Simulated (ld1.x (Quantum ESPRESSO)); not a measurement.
# Rhenium: generating and testing a TM potential

Aim: build the potential from the settings below, then test how well it stands in for the atom: other configurations, scattering, ghost states and the plane-wave cutoff that it needs.

Program: ld1.x (Quantum ESPRESSO) 7.5. Reference atom: PBEsol, scalar-relativistic, spherical and spin-unpolarised. All values are calculated.

### 1 The design

Typed settings, in words:

| Item | Value |
| --- | --- |
| element | rhenium (Re, Z = 75) |
| type | norm-conserving Troullier–Martins (Kleinman–Bylander form) |
| frozen core | [Kr] 4d10 4f14 |
| valence charge | 15 |
| reference configuration | 5s2 5p6 5d5 6s2 6p0 |
| partial waves | 5p (bound): rc 1.80 bohr; 5d (bound): rc 1.55 bohr; 5s (bound): rc 1.10 bohr |
| occupied shells without a wave | 6s |
| local potential | the s channel |
| core correction | a·sin(br)/r model core, default radius (core density twice the valence density) |

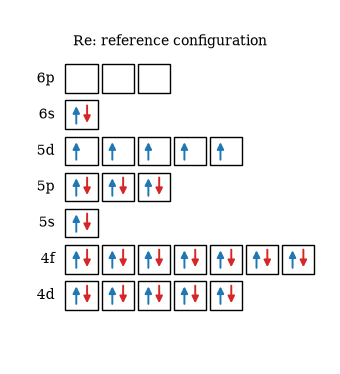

The outer shells as boxes. The arrows follow Hund's rule for the drawing; the calculation itself is spin-unpolarised.

### 2 The generation run

Input file Re.in:

```
 &input
   title='Re', zed=75., rel=1, dft='PBESOL', iswitch=3,
   config='[Xe] 4f14 5d5 6s2 6p0',
   nld=3, rlderiv=1.95, eminld=-8.0, emaxld=5.0, deld=0.04
 /
 &inputp
   pseudotype=2, tm=.true., lloc=0,
   nlcc=.true.,
   file_pseudopw='Re.UPF', file_wfcaegen='ae.wfc', file_wfcncgen='nc.wfc', file_beta='beta', file_chi='chi'
 /
3
5P  2  1   6.00   0.00  1.80  1.80  0.0
5D  3  2   5.00   0.00  1.55  1.55  0.0
5S  1  0   2.00   0.00  1.10  1.10  0.0
 &test
   configts(1)='5s2 5p6 5d5 6s2 6p0'
 /
```

Launch:

```sh
$ ld1.x < Re.in > Re.out
```

The output, Re.out (without the banner and most projector matrices):

```text
     Program LD1 v.7.5
     --------------------------- All-electron run ----------------------------

     Re
     scalar relativistic calculation

     atomic number is 75.00
     dft =PBESOL   lsd =0 sic =0 latt =0  beta=0.20 tr2=1.0E-14
     Exchange-correlation= PBESOL
                           (   1   4  10   8   0   0   0)
     mesh =1275 r(mesh) = 100.23444 a.u. xmin = -7.00 dx = 0.01250
     1 Ry =  13.60569312 eV, c = 137.03599908

     n l     nl                  e(Ry)          e(Ha)          e(eV)
     1 0     1S 1( 2.00)     -5265.5459     -2632.7729    -71641.4012
     2 0     2S 1( 2.00)      -912.9627      -456.4814    -12421.4910
     2 1     2P 1( 6.00)      -796.7506      -398.3753    -10840.3439
     3 0     3S 1( 2.00)      -211.3515      -105.6757     -2875.5831
     3 1     3P 1( 6.00)      -177.0919       -88.5460     -2409.4580
     4 0     4S 1( 2.00)       -44.0818       -22.0409      -599.7640
     4 1     4P 1( 6.00)       -32.8450       -16.4225      -446.8787
     3 2     3D 1(10.00)      -138.2590       -69.1295     -1881.1096
     5 0     5S 1( 2.00)        -6.2688        -3.1344       -85.2917
     5 1     5P 1( 6.00)        -3.4567        -1.7284       -47.0313
     4 2     4D 1(10.00)       -18.7546        -9.3773      -255.1689
     4 3     4F 1(14.00)        -3.1123        -1.5562       -42.3453
     5 2     5D 1( 5.00)        -0.3968        -0.1984        -5.3984
     6 0     6S 1( 2.00)        -0.4395        -0.2198        -5.9804
     6 1     6P 1( 0.00)        -0.0945        -0.0473        -1.2860

     final scf error:  6.9E-15 reached in  26 iterations

     Etot =  -33374.768986 Ry,  -16687.384493 Ha, -454086.864870 eV

     Ekin =   36886.628512 Ry,   18443.314256 Ha,  501868.147879 eV
     Encl =  -82633.710760 Ry,  -41316.855380 Ha,-1124288.910215 eV
     Eh   =   13023.373564 Ry,    6511.686782 Ha,  177192.024134 eV
     Exc  =    -651.060302 Ry,    -325.530151 Ha,   -8858.126668 eV

     normalization and overlap integrals

     s(1S/1S) =  1.000000  <r> =   0.0180  <r2> =    0.0004  r(max) =   0.0112
     s(2S/2S) =  1.000000  <r> =   0.0762  <r2> =    0.0069  r(max) =   0.0644
     s(2P/2P) =  1.000000  <r> =   0.0684  <r2> =    0.0057  r(max) =   0.0527
     s(3S/3S) =  1.000000  <r> =   0.1975  <r2> =    0.0446  r(max) =   0.1818
     s(3P/3P) =  1.000000  <r> =   0.1979  <r2> =    0.0454  r(max) =   0.1795
     s(4S/4S) =  1.000000  <r> =   0.4406  <r2> =    0.2192  r(max) =   0.4148
     s(4P/4P) =  1.000000  <r> =   0.4687  <r2> =    0.2499  r(max) =   0.4306
     s(3D/3D) =  1.000000  <r> =   0.1793  <r2> =    0.0377  r(max) =   0.1470
     s(5S/5S) =  1.000000  <r> =   1.0353  <r2> =    1.2042  r(max) =   0.9347
     s(5P/5P) =  1.000000  <r> =   1.2079  <r2> =    1.6547  r(max) =   1.0592
     s(4D/4D) =  1.000000  <r> =   0.5001  <r2> =    0.2897  r(max) =   0.4415
     s(4F/4F) =  1.000000  <r> =   0.5806  <r2> =    0.4194  r(max) =   0.4148
     s(5D/5D) =  1.000000  <r> =   1.9310  <r2> =    4.5384  r(max) =   1.4298
     s(6S/6S) =  1.000000  <r> =   3.0571  <r2> =   10.6852  r(max) =   2.5728
     s(6P/6P) =  1.000000  <r> =   4.7027  <r2> =   26.2056  r(max) =   3.6057

     ------------------------ End of All-electron run ------------------------

     --------------------- Generating NC pseudopotential ---------------------

      Generating local pot.: lloc=0, matching radius rcloc =   1.1000

      Computing core charge for nlcc:

       r > 0.82 : true rho core
       r < 0.82 : rho core = a sin(br)/r    a=  39.88  b=   3.22

      Integrated core pseudo-charge :  15.88

      Wfc   5P  rcut= 1.791  Using Troullier-Martins method

      Wfc   5D  rcut= 1.541  Using Troullier-Martins method

     ------------------- End of pseudopotential generation -------------------

     [... the all-electron block is printed once more ...]


     Computing logarithmic derivative in   1.94212
     Computing logarithmic derivative in   1.94212
     Computing the partial wave expansion
       no projector for channel:   0
     R is outside the sphere for l=    1 j= 0.00
     R is outside the sphere for l=    2 j= 0.00

     ---------------------- Testing the pseudopotential ----------------------

     Re
     scalar relativistic calculation

     atomic number is 75.00   valence charge is 15.00
     dft =PBESOL   lsd =0 sic =0 latt =0  beta=0.20 tr2=1.0E-14
     mesh =1275 r(mesh) = 100.23444 xmin = -7.00 dx = 0.01250

     n l     nl             e AE (Ry)        e PS (Ry)    De AE-PS (Ry)
     1 0     5S   1( 2.00)       -6.26883       -6.26893        0.00010
     2 1     5P   1( 6.00)       -3.45674       -3.45674        0.00000
     3 2     5D   1( 5.00)       -0.39678       -0.39677       -0.00001
     2 0     6S   1( 2.00)       -0.43955       -0.44754        0.00799  !
     3 1     6P   1( 0.00)       -0.09452       -0.09725        0.00273

     eps = 4.8E-15  iter = 12

     Etot =  -33374.768986 Ry,  -16687.384493 Ha, -454086.864870 eV
     Etotps =  -194.956228 Ry,     -97.478114 Ha,   -2652.514607 eV

     Ekin =      48.570179 Ry,      24.285090 Ha,     660.830953 eV
     Encl =    -316.225898 Ry,    -158.112949 Ha,   -4302.472529 eV
     Ehrt =     127.228913 Ry,      63.614457 Ha,    1731.037550 eV
     Ecxc =     -57.240227 Ry,     -28.620113 Ha,    -778.792957 eV
     (Ecc =     -34.872020 Ry,     -17.436010 Ha,    -474.457999 eV)
     Epseu=       2.710805 Ry,       1.355402 Ha,      36.882377 eV

     ---------------------- End of pseudopotential test ----------------------
```

Run time: 4.5 s. Hardware: 1 thread of Intel Xeon Platinum 8259CL at 2.50GHz, shared host. This counts the later configuration tests of the new file too.

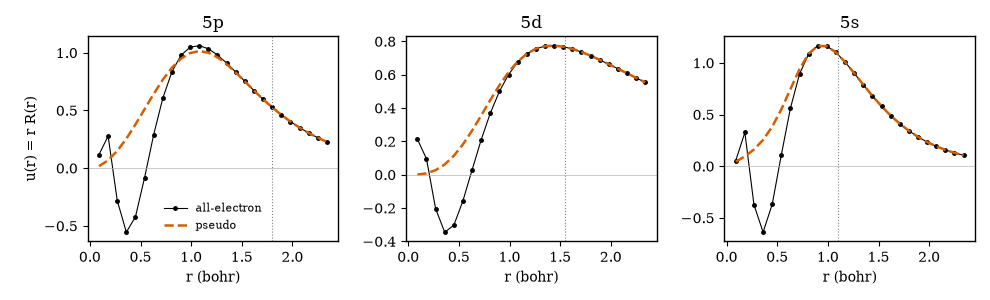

Bound waves of the atom and their pseudo partners (5p, 5d, 5s), with the matching radii dotted. The curves join 26 sampled radii, too few to resolve the innermost nodes.

[end of part 1 of 2]
